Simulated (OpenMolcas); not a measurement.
## Single-point calculation of SiBr₄ (part 1 of 3)

SiBr₄, computed with HF/ANO-RCC-MB, RHF, DKH2 (OpenMolcas 26.06).

The geometry comes from this level: PBE0-D4/def2-TZVP.

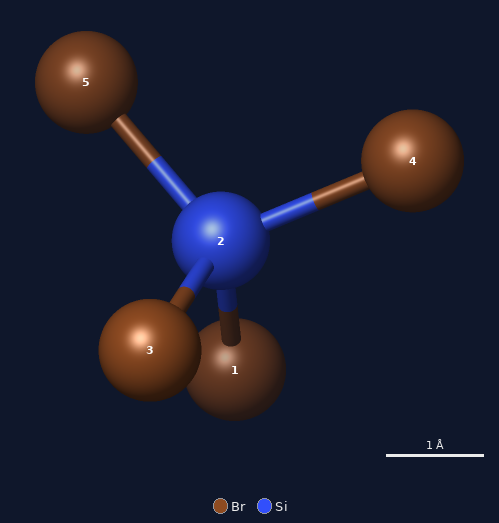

The input geometry (ball-and-stick view, seen at a tilt; atoms are numbered from 1 in the order of the input).

## Input
```
>>> EXPORT MOLCAS_PRINT=2
&gateway
coord
struct.xyz
basis
ANO-RCC-MB
group
NoSym
&seward
&scf
prorbitals
0
&localisation
occupied
freeze
pipek-mezey
&localisation
fileorb
$Project.LocOrb
virtual
pipek-mezey
```

## File struct.xyz
```
5

Br    -1.198810     0.110360     1.834030
Si     0.000020     0.000000    -0.000090
Br     1.838650    -1.129930     0.395130
Br    -1.155230    -1.008380    -1.569210
Br     0.515360     2.027940    -0.659870
```

Launched with:
```bash
export MOLCAS_MEM=1860
pymolcas step1.inp > step1.log
```

## Output
```
--- Start Module: gateway ---

                                              &GATEWAY

                       available to each process: 1.9 GB of memory, 1 thread

++    Symmetry information:
      ---------------------

                    Character Table for C1

                             E
                    a        1  x, y, xy, Rz, z, xz, Ry, yz, Rx, I
--

++    Basis set information:
      ----------------------

      Basis set label: BR.ANO-RCC...4S3P1D.

      Electronic valence basis set:
      ------------------
      Associated Effective Charge  35.000000 au
      Associated Actual Charge     35.000000 au
      Nuclear Model: Point charge

      Shell  nPrim  nBasis  Cartesian Spherical Contaminant
         s      20       4        X
         p      17       3        X
         d      11       1                 X

      Basis set label: SI.ANO-RCC...3S2P.

      Electronic valence basis set:
      ------------------
      Associated Effective Charge  14.000000 au
      Associated Actual Charge     14.000000 au
      Nuclear Model: Point charge

      Shell  nPrim  nBasis  Cartesian Spherical Contaminant
         s      17       3        X
         p      12       2        X

      Basis set label: BR.ANO-RCC...4S3P1D.

      Electronic valence basis set:
      ------------------
      Associated Effective Charge  35.000000 au
      Associated Actual Charge     35.000000 au
      Nuclear Model: Point charge

      Shell  nPrim  nBasis  Cartesian Spherical Contaminant
         s      20       4        X
         p      17       3        X
         d      11       1                 X
--

++    Molecular structure info:
      -------------------------

                    ************************************************
                    **** Cartesian Coordinates / bohr, angstrom ****
                    ************************************************

     Center  Label                x              y              z                     x              y              z
        1      BR1             -2.265423       0.208550       3.465814             -1.198810       0.110360       1.834030
        2      SI2              0.000038       0.000000      -0.000170              0.000020       0.000000      -0.000090
        3      BR3              3.474545      -2.135258       0.746687              1.838650      -1.129930       0.395130
        4      BR4             -2.183068      -1.905562      -2.965377             -1.155230      -1.008380      -1.569210
        5      BR5              0.973889       3.832251      -1.246974              0.515360       2.027940      -0.659870

                    ***************************************
                    *    InterNuclear Distances / bohr    *
                    ***************************************

               1 BR1           2 SI2           3 BR3           4 BR4           5 BR5
    1 BR1      0.000000
    2 SI2      4.145944        0.000000
    3 BR3      6.770105        4.146001        0.000000
    4 BR4      6.770264        4.146031        6.770581        0.000000
    5 BR5      6.770134        4.145969        6.770460        6.770657        0.000000

                    *******************************************
                    *    InterNuclear Distances / angstrom    *
                    *******************************************

               1 BR1           2 SI2           3 BR3           4 BR4           5 BR5
    1 BR1      0.000000
    2 SI2      2.193939        0.000000
    3 BR3      3.582585        2.193969        0.000000
    4 BR4      3.582670        2.193985        3.582837        0.000000
    5 BR5      3.582601        2.193952        3.582773        3.582877        0.000000
--

            Nuclear Potential Energy           1558.35964271 au

--- Stop Module: gateway /rc=_RC_ALL_IS_WELL_ ---

--- Start Module: seward ---

                                              &SEWARD

                       available to each process: 1.9 GB of memory, 1 thread

               SEWARD will generate:
                  Multipole Moment integrals up to order  2
                  Kinetic Energy integrals
                  Nuclear Attraction integrals (point charge)
                  One-Electron Hamiltonian integrals
                  Velocity integrals
                  Relativistic Douglas-Kroll-Hess integrals:
                    - Parametrization         : EXP
                    - DKH order of Hamiltonian: 2
                    - DKH order of Properties : 0
                         - multipole moment operators
                         - electric potential operators
                         - contact operators
                  Orbital angular momentum around ( -0.0000  -0.0000   0.0000 )
                  Velocity quadrupole around ( -0.0000  -0.0000   0.0000 )
                  Atomic mean-field integrals
                  Two-Electron Repulsion integrals

                   Integrals are discarded if absolute value <: 1.00E-14
                   Integral cutoff threshold is set to       <: 1.00E-16

            Nuclear Potential Energy           1558.35964271 au

      Basis set specifications :
      Symmetry species         a
      Basis functions           81

--- Stop Module: seward /rc=_RC_ALL_IS_WELL_ ---
--- Module seward spent 23 seconds ---

--- Start Module: scf ---

                                                &SCF

                       available to each process: 1.9 GB of memory, 1 thread

++    Input section:
      --------------

      Header of the integral files:

      Cartesian coordinates in angstrom:
      -----------------------------------------------------
      No.  Label        X            Y            Z
      -----------------------------------------------------
       1   BR1       -1.19881000   0.11036000   1.83403000
       2   SI2        0.00002000   0.00000000  -0.00009000
       3   BR3        1.83865000  -1.12993000   0.39513000
       4   BR4       -1.15523000  -1.00838000  -1.56921000
       5   BR5        0.51536000   2.02794000  -0.65987000
      -----------------------------------------------------
      Nuclear repulsion energy = 1558.35964271
--

++    Orbital specifications:
      -----------------------

      Symmetry species               1
                                     a
      Frozen orbitals                0
      Occupied orbitals             77
      Secondary orbitals             4
      Deleted orbitals               0
      Total number of orbitals      81
      Number of basis functions     81
--

      Molecular charge                           0.000

++    Optimization specifications:
      ----------------------------

      SCF Algorithm: Conventional
      Minimized density differences are used
      Number of density matrices in core                 5
      Maximum number of NDDO SCF iterations            400
      Maximum number of HF SCF iterations              400
      Threshold for SCF energy change             1.00E-09
      Threshold for density matrix                1.00E-04
      Threshold for Fock matrix                   1.50E-04
      Threshold for linear dependence             1.00E-09
      Threshold at which DIIS is turned on        1.50E-01
      Maximum depth in the DIIS procedure                5
      Maximum depth in the BFGS Hessian update          30
      Threshold at which QNR/C2DIIS is turned on  7.50E-02
      Threshold for Norm(delta) (QNR/C2DIIS)      1.00E-03
      All orbitals punched on: SCFORB
--

      Input vectors read from INPORB
      Orbital file label: *Guess orbitals

++ Convergence information
                                   SCF        iterations: Energy and convergence statistics

Iter     Tot. SCF        One-elec.       Two-elec.     Energy      Max Dij or  Max Fij      DNorm      TNorm      AccCon     Time
         Energy          Energy          Energy        Change      Delta Norm                                                in Sec.

 The total and one-electron energies are shifted by a value of     10000. a.u.

   1  -706.578904960 -7997.032106027  5732.093558358   0.00E+00    3.31E-01*   2.83E-01*    1.76E+01   7.08E+02   None         0.
   2  -706.736979352 -8000.972199275  5735.875577213  -1.58E-01*   6.45E-02*   2.12E-02*    1.72E+00   7.08E+02   EDIIS        0.
   3  -706.742738253 -8000.761742542  5735.659361579  -5.76E-03*   1.63E-02*   6.87E-03*    3.11E-01   7.08E+02   c2DIIS       0.
   4  -706.743202960 -8000.930640836  5735.827795166  -4.65E-04*   5.77E-03*   1.78E-03*    3.66E-02   7.08E+02   QNRc2DIIS    0.
   5  -706.743256293 -8000.946202669  5735.843303666  -5.33E-05*   3.51E-03*   6.93E-04*    2.26E-03   7.08E+02   QNRc2DIIS    0.
   6  -706.743264877 -8000.965195652  5735.862288065  -8.58E-06*   1.67E-04    1.07E-04     5.38E-04   7.08E+02   QNRc2DIIS    0.
   7  -706.743264923 -8000.962956200  5735.860048567  -4.62E-08*   3.13E-05    1.26E-05     5.00E-05   7.08E+02   QNRc2DIIS    0.
   8  -706.743264924 -8000.962636459  5735.859728824  -1.09E-09*   7.52E-07    3.84E-07     2.54E-05   7.08E+02   QNRc2DIIS    0.
   9  -706.743264924 -8000.962647339  5735.859739705  -3.64E-12    1.40E-07    6.73E-08     5.10E-03   7.08E+02   QNRc2DIIS    0.

       Convergence after   9 Iterations
--

 *****************************************************************************************************************************
 *                                             SCF/KS-DFT Program, Final results                                             *
 *                                                       Final Results                                                       *
 *****************************************************************************************************************************

::    Total SCF energy                             -10706.7432649245
      One-electron energy                          -18000.9626473391
      Two-electron energy                            5735.8597397048
      Nuclear repulsion energy                       1558.3596427098
      Kinetic energy (interpolated)                 11484.3395493928
      Virial theorem                                    0.9322907268
      Total spin, S(S+1)                                0.0000000000
      Total spin, S                                     0.0000000000
      Max non-diagonal density matrix element           0.0000001312
      Max non-diagonal Fock matrix element              0.0000000124

      No orbitals printed

++    Molecular charges:
      ------------------

      Mulliken charges per centre
      ---------------------------

                BR1     SI2     BR3     BR4     BR5
      Total   35.1615 13.3542 35.1614 35.1614 35.1614

      N-E     -0.1615  0.6458 -0.1614 -0.1614 -0.1614

      Total electronic charge=  154.000000

      Total            charge=   -0.000000
--

++    Static properties:
      ------------------

      LoProp Charges per center

                   BR1      SI2      BR3      BR4      BR5
      Nuclear     35.0000  14.0000  35.0000  35.0000  35.0000
      Electronic -35.1201 -13.5198 -35.1200 -35.1200 -35.1200

      Total       -0.1201   0.4802  -0.1200  -0.1200  -0.1200
--
```

The OpenMolcas run behind this (5 atoms in its input) took 26 s of wall time on one thread of Intel Xeon 6975P-C (Granite Rapids). The host was shared, so the time is rough.
